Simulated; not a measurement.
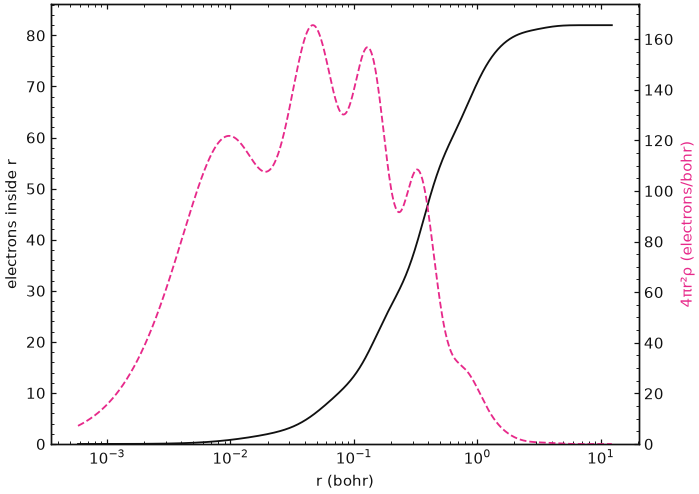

Rn⁴⁺ (Z = 86, 82 electrons); electrons: [Xe] 4f14 5d10 6s2 6p1 7s1. Method: scalar-relativistic Kohn-Sham, LDA (Slater exchange, Perdew-Wang correlation), spin-unpolarised, spherical densities, finite nucleus; computed with the in-house radial solver.

The plot shows the number of electrons inside radius r (solid) and the radial density 4πr²ρ (dashed).

### What does the plot show?

The count levels off at 82 electrons. Half of them lie within 0.340 bohr, 90 % within 1.16 bohr and 99 % within 3.03 bohr. The radial density has minima at 0.0192, 0.0824 and 0.233 bohr, where the count stands at 1.9, 10.9 and 30.2; these part the shells that the density resolves.

The run behind this took 0.16 s on one thread of Arm Neoverse V2. The host was shared, so the time is rough.
